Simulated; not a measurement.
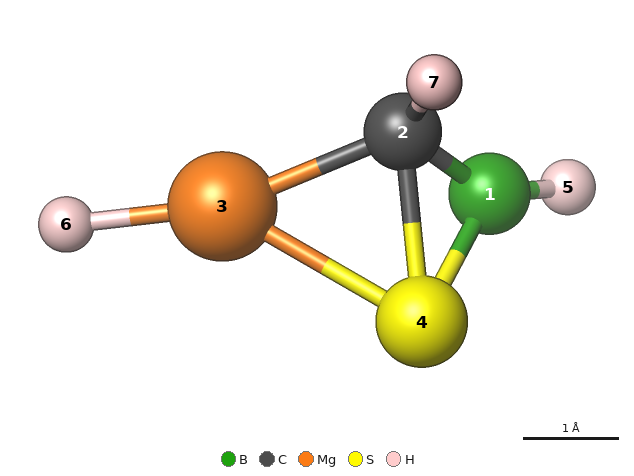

Orthographic view. Depth is shown by fading: the farther an atom, the more it takes the colour of the background. The computed structure is the end point of a PBE0-D4/def2-TZVP optimisation. No frequency run is at hand to confirm it as a minimum.

Give the geometry as a Z-matrix, atoms in numerical order, with these reference atoms: 2 to 1; 3 to 2, 1; 4 to 1, 2, 3; 5 to 1, 2, 4; 6 to 3, 2, 1; 7 to 2, 1, 5.

```
B  
C    1   1.460
Mg   2   2.107   1   107.0
S    1   1.823   2    75.3   3   -59.5
H    1   1.183   2   149.8   4  -174.7
H    3   1.695   2   164.4   1  -132.1
H    2   1.088   1   122.8   5   -72.3
```

Cost: the PBE0-D4/def2-TZVP run behind this (7 atoms in its input) took 22 s (wall time) on 2 threads of Intel Xeon 6975P-C. The host was shared with other jobs. The program was a development build.
